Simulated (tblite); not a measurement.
## Single-point calculation, with input and output: GaN

- system: GaN (P6₃/mmc, 4 atoms in the cell)
- method: GFN1-xTB tight binding on a periodic cluster of cells at the zone centre (tblite 0.8.0)

The structure was built on a prototype by a generator. The run did not end well. The geometry comes from this level: r2SCAN.

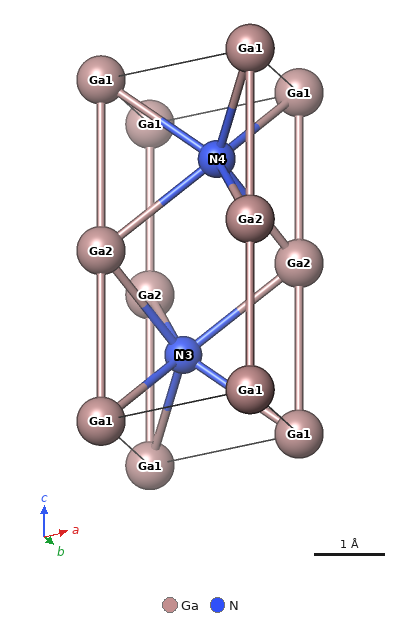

Figure 1. The structure (ball-and-stick view of the cell of the calculation, seen at an oblique angle; atoms are numbered from 1 in the order of the input). An atom can appear more than once, as a periodic image.

### The input
```python
import json
from ase import Atoms
from ase.build import make_supercell
from ase.units import Bohr, GPa, Hartree
from tblite.interface import Calculator

atoms = Atoms(['Ga', 'Ga', 'N', 'N'],
              cell=[[2.96720354, 0.0, 0.0], [-1.48360177, 2.56967364, 0.0], [0.0, 0.0, 5.03292552]],
              scaled_positions=[[0.0, 0.0, 0.0], [0.0, 0.0, 0.5], [0.333333333, 0.666666667, 0.25], [0.666666667, 0.333333333, 0.75]],
              pbc=True)
cluster = make_supercell(atoms, [[4, 0, 0], [0, 4, 0], [0, 0, 2]])
calc = Calculator('GFN1-xTB', cluster.numbers, cluster.positions / Bohr, lattice=cluster.cell[:] / Bohr, periodic=cluster.pbc)
calc.set('temperature', 0.02 / Hartree)
calc.set('max-iter', 150)
res = calc.singlepoint()
levels = res.get('orbital-energies') * Hartree
nv = round(res.get('orbital-occupations').sum() / 2)
cells = len(cluster) // len(atoms)
out = {'energy_per_cell': res.get('energy') * Hartree / cells, 'homo': levels[nv - 1], 'lumo': levels[nv],
       'stress': (-res.get('virial') * Hartree / cluster.get_volume() / GPa).tolist(), 'charges': res.get('charges')[:len(atoms)].tolist(), 'electrons': 2 * nv / cells}
json.dump(out, open('results.json', 'w'))
for key, value in out.items():
    print(key, value)
```

Hardware: 1 thread of Arm Neoverse V1, 24 GiB of memory available, shared host.

Launched with:
```bash
python run.py
```

### The program's output
```
------------------------------------------------------------
  cycle        total energy    energy error   density error
------------------------------------------------------------
      1    -0.2698993371987   0.0000000E+00   2.4312931E-03
------------------------------------------------------------

tblite.exceptions.TBLiteRuntimeError: (sygvd) failed to solve eigenvalue problem. info=197
```

### Outcome

| quantity | value |
| --- | --- |
| outcome | ended with an error |
| space group (tolerance 0.01 Å) | P6₃/mmc (194) |
| wall time | 3.9 s |
| peak memory | 0.17 GiB |

The run ended with an error.
